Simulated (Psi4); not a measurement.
## Run report: C2HF5, geometry relaxation (part 1 of 2)

C2HF5, computed with BP86/6-31G*, RKS (Psi4 1.11).

The geometry comes from this level: PBE0-D4/def2-TZVP.

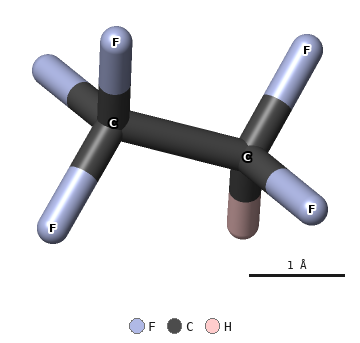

Figure 1. The structure as given in the input (stick view, seen at a tilt). Bond lengths as drawn: C–C 1.53 Å, C–F 1.32 to 1.34 Å and C–H 1.09 Å.

## Input file (run_ase.py)
```python
import numpy as np
from ase.calculators.psi4 import Psi4
from ase import Atoms
from ase.optimize import BFGS

a = Atoms(['F', 'C', 'F', 'C', 'F', 'F', 'F', 'H'], positions=[
    [1.108900, -0.553860, 1.234420],
    [0.191970, -0.710550, 0.267130],
    [-0.910270, -1.264250, 0.795780],
    [-0.167930, 0.666540, -0.306450],
    [0.918210, 1.227580, -0.833280],
    [-0.654150, 1.470010, 0.628030],
    [-1.077870, 0.524920, -1.267700],
    [0.591130, -1.360390, -0.517920],
])
calc = Psi4(atoms=a, method='bp86', basis='6-31G*', memory='1600MB', num_threads=1, charge=0, multiplicity=1, label='c2hf5')
a.calc = calc

opt = BFGS(a)
done = opt.run(fmax=0.01, steps=40)
print('converged:', done)
for s, p in zip(a.symbols, a.positions):
    print(f'{s:2s} {p[0]:12.6f} {p[1]:12.6f} {p[2]:12.6f}')
```

Machine: 1 thread of Intel Xeon (Granite Rapids), 12 GiB of memory available, shared host.

Run as:
```bash
python run_ase.py
```

## Output
```
gradient() will perform analytic gradient computation.

   => Loading Basis Set <=

    Name: 6-31G*
    Role: ORBITAL
    Keyword: BASIS

         ---------------------------------------------------------
                                   SCF
                              RKS Reference
                        1 Threads,   1525 MiB Core
         ---------------------------------------------------------

  ==> Geometry <==

    Molecular point group: c1
    Full point group: C1

    Geometry (in Angstrom), charge = 0, multiplicity = 1:

       Center              X                  Y                   Z               Mass
    ------------   -----------------  -----------------  -----------------  -----------------
         F            1.220218908975    -0.762133649503     1.169019732699    18.998403162730
         C            0.284806625587    -0.924939898804     0.187000702298    12.000000000000
         F           -0.839657727643    -1.486852401522     0.721508013222    18.998403162730
         C           -0.077583044218     0.460677270420    -0.388940430407    12.000000000000
         F            1.029564174640     1.031751472963    -0.925556506800    18.998403162730
         F           -0.572743771890     1.278864197235     0.562871747342    18.998403162730
         F           -1.004783046754     0.315634234641    -1.368296057331    18.998403162730
         H            0.688291597520    -1.583865454638    -0.603140551454     1.007825032230

  Running in c1 symmetry.

  Rotational constants: A =      0.11901  B =      0.07900  C =      0.06528 [cm^-1]
  Rotational constants: A =   3567.91779  B =   2368.27264  C =   1957.02556 [MHz]
  Nuclear repulsion =  355.362547437992419

  Charge       = 0
  Multiplicity = 1
  Electrons    = 58
  Nalpha       = 29
  Nbeta        = 29

  ==> Algorithm <==

  SCF Algorithm Type is DF.
  DIIS enabled.
  MOM disabled.
  Fractional occupation disabled.
  Guess Type is SAD.
  Energy threshold   = 1.00e-08
  Density threshold  = 1.00e-08
  Integral threshold = 1.00e-12

  ==> Primary Basis <==

  Basis Set: 6-31G*
    Blend: 6-31G*
    Number of shells: 44
    Number of basis functions: 107
    Number of Cartesian functions: 107
    Spherical Harmonics?: false
    Max angular momentum: 2

  ==> DFT Potential <==

   => LibXC <=

    Version 7.1.2

   => Composite Functional: BP86 <=

    BP86 GGA Exchange-Correlation Functional

    Deriv               =              1
    GGA                 =           TRUE
    Meta                =          FALSE

    Exchange Hybrid     =          FALSE
    MP2 Hybrid          =          FALSE

   => Exchange Functionals <=

    1.0000     XC_GGA_X_B88

   => Correlation Functionals <=

    1.0000     XC_GGA_C_P86

   => LibXC Density Thresholds  <==

    XC_GGA_C_P86:  1.00E-15
    XC_GGA_X_B88:  1.00E-15

   => Molecular Quadrature <=

    Radial Scheme          =       TREUTLER
    Pruning Scheme         =           NONE
    Nuclear Scheme         =       TREUTLER

    Blocking Scheme        =         OCTREE
    BS radius alpha        =              1
    Pruning alpha          =              1
    Radial Points          =             75
    Spherical Points       =            302
    Total Points           =         170822
    Total Blocks           =           1348
    Max Points             =            256
    Max Functions          =            104
    Weights Tolerance      =       1.00E-15

   => Loading Basis Set <=

    Name: (6-31G* AUX)
    Role: JKFIT
    Keyword: DF_BASIS_SCF

  ==> Integral Setup <==

  DFHelper Memory: AOs need 0.055 GiB; user supplied 0.685 GiB.
  SCF_SUBTYPE=INCORE selected. In-core MEM_DF algorithm will be used.
  Using in-core AOs.

  ==> MemDFJK: Density-Fitted J/K Matrices <==

    J tasked:                   Yes
    K tasked:                    No
    wK tasked:                   No
    Memory [MiB]:               701
    Algorithm:                 Core
    Schwarz Cutoff:           1E-12
    Mask sparsity (%):       1.7469
    Fitting Condition:        1E-10

   => Auxiliary Basis Set <=

  Basis Set: (6-31G* AUX)
    Blend: CC-PVDZ-JKFIT
    Number of shells: 177
    Number of basis functions: 592
    Number of Cartesian functions: 592
    Spherical Harmonics?: false
    Max angular momentum: 3

  Cached 100.0% of DFT collocation blocks in 0.433 [GiB].

  Minimum eigenvalue in the overlap matrix is 2.0437722174E-03.
  Reciprocal condition number of the overlap matrix is 3.1707461206E-04.
    Using symmetric orthogonalization.

  ==> Pre-Iterations <==

  SCF Guess: Superposition of Atomic Densities via on-the-fly atomic UHF (no occupation information).

   -------------------------
    Irrep   Nso     Nmo
   -------------------------
     A        107     107
   -------------------------
    Total     107     107
   -------------------------

  ==> Iterations <==

                           Total Energy        Delta E     RMS |[F,P]|

   @DF-RKS iter SAD:  -575.70759793669436   -5.75708e+02   0.00000e+00
   @DF-RKS iter   1:  -575.92801246586782   -2.20415e-01   4.67777e-03 ADIIS/DIIS
   @DF-RKS iter   2:  -575.85571988178037    7.22926e-02   6.62864e-03 ADIIS/DIIS
   @DF-RKS iter   3:  -575.99919222056667   -1.43472e-01   1.19866e-03 ADIIS/DIIS
   @DF-RKS iter   4:  -576.00578009122296   -6.58787e-03   2.15334e-04 ADIIS/DIIS
   @DF-RKS iter   5:  -576.00598022920337   -2.00138e-04   7.03706e-05 DIIS
   @DF-RKS iter   6:  -576.00600054223548   -2.03130e-05   1.92727e-05 DIIS
   @DF-RKS iter   7:  -576.00600178736715   -1.24513e-06   6.56359e-06 DIIS
   @DF-RKS iter   8:  -576.00600195131221   -1.63945e-07   1.29881e-06 DIIS
   @DF-RKS iter   9:  -576.00600195633945   -5.02723e-09   5.96080e-07 DIIS
   @DF-RKS iter  10:  -576.00600195763900   -1.29955e-09   8.30856e-08 DIIS
   @DF-RKS iter  11:  -576.00600195766685   -2.78533e-11   6.80625e-09 DIIS
  Energy and wave function converged.

  ==> Post-Iterations <==

   Electrons on quadrature grid:
      Ntotal   =   58.0000076221 ; deviation = 7.622e-06

    Orbital Energies [Eh]
    ---------------------

    Doubly Occupied:

       1A    -24.343718     2A    -24.343709     3A    -24.343383
       4A    -24.329802     5A    -24.329793     6A    -10.166561
       7A    -10.098468     8A     -1.214866     9A     -1.165515
      10A     -1.131973    11A     -1.131422    12A     -1.112143
      13A     -0.711210    14A     -0.614153    15A     -0.546989
      16A     -0.542037    17A     -0.538920    18A     -0.498765
      19A     -0.498408    20A     -0.410594    21A     -0.408004
      22A     -0.403861    23A     -0.382367    24A     -0.372627
      25A     -0.367360    26A     -0.359637    27A     -0.354044
      28A     -0.350140    29A     -0.303543

    Virtual:

      30A      0.031291    31A      0.041608    32A      0.089369
      33A      0.127105    34A      0.168779    35A      0.171238
      36A      0.184321    37A      0.418831    38A      0.436160
      39A      0.449426    40A      0.494946    41A      0.497740
      42A      0.570251    43A      0.636449    44A      0.759198
      45A      0.882336    46A      0.962624    47A      0.976873
      48A      0.980350    49A      1.004992    50A      1.034825
      51A      1.062687    52A      1.124241    53A      1.215590
      54A      1.232556    55A      1.241226    56A      1.252144
      57A      1.274806    58A      1.280411    59A      1.289675
      60A      1.299706    61A      1.310686    62A      1.330018
      63A      1.420377    64A      1.455981    65A      1.527226
      66A      1.563159    67A      1.575525    68A      1.637643
      69A      1.661654    70A      1.690152    71A      1.719208
      72A      1.738159    73A      1.745016    74A      1.778998
      75A      1.827074    76A      1.828864    77A      1.872953
      78A      1.878250    79A      1.890297    80A      1.938450
      81A      1.943636    82A      1.958680    83A      1.989906
      84A      2.052616    85A      2.054437    86A      2.171761
      87A      2.221377    88A      2.244778    89A      2.305125
      90A      2.392775    91A      2.412377    92A      2.591243
      93A      2.657383    94A      2.729596    95A      2.769456
      96A      2.911855    97A      2.918928    98A      2.935024
      99A      2.961110   100A      2.992133   101A      3.915640
     102A      4.060262   103A      4.239324   104A      4.419990
     105A      4.723617   106A      4.783499   107A      5.074276

    Final Occupation by Irrep:
              A
    DOCC [    29 ]
    NA   [    29 ]
    NB   [    29 ]

  @DF-RKS Final Energy:  -576.00600195766685

   => Energetics <=

    Nuclear Repulsion Energy =            355.3625474379924185
    One-Electron Energy =               -1506.5715457633282313
    Two-Electron Energy =                 638.7034007146564818
    DFT Exchange-Correlation Energy =     -63.5004043469874517
    Empirical Dispersion Energy =           0.0000000000000000
    VV10 Nonlocal Energy =                  0.0000000000000000
    Total Energy =                       -576.0060019576668537

Computation Completed

Properties will be evaluated at   0.000000,   0.000000,   0.000000 [a0]

Properties computed using the SCF density matrix

 Multipole Moments:

 ------------------------------------------------------------------------------------
     Multipole            Electronic (a.u.)      Nuclear  (a.u.)        Total (a.u.)
 ------------------------------------------------------------------------------------

 L = 1.  Multiply by 2.5417464519 to convert [e a0] to [Debye]
 Dipole X            :         -0.6186766            0.8031712            0.1844947
 Dipole Y            :          1.5176099           -1.8407190           -0.3231091
 Dipole Z            :          0.3900314           -0.7159351           -0.3259038
 Magnitude           :                                                    0.4946221

 ------------------------------------------------------------------------------------

	total time  =          4 seconds =       0.07 minutes

         ------------------------------------------------------------
                                   SCF GRAD
         ------------------------------------------------------------

  ==> Geometry <==

    Molecular point group: c1
    Full point group: C1

    Geometry (in Angstrom), charge = 0, multiplicity = 1:

       Center              X                  Y                   Z               Mass
    ------------   -----------------  -----------------  -----------------  -----------------
         F            1.220218908975    -0.762133649503     1.169019732699    18.998403162730
         C            0.284806625587    -0.924939898804     0.187000702298    12.000000000000
         F           -0.839657727643    -1.486852401522     0.721508013222    18.998403162730
         C           -0.077583044218     0.460677270420    -0.388940430407    12.000000000000
         F            1.029564174640     1.031751472963    -0.925556506800    18.998403162730
         F           -0.572743771890     1.278864197235     0.562871747342    18.998403162730
         F           -1.004783046754     0.315634234641    -1.368296057331    18.998403162730
         H            0.688291597520    -1.583865454638    -0.603140551454     1.007825032230

  Nuclear repulsion =  355.362547437992419

  ==> Basis Set <==
```

The Psi4 run behind this (8 atoms in its input) took 54 s of wall time on one thread of Intel Xeon 6975P-C (Granite Rapids). The machine was shared, so the time is rough.
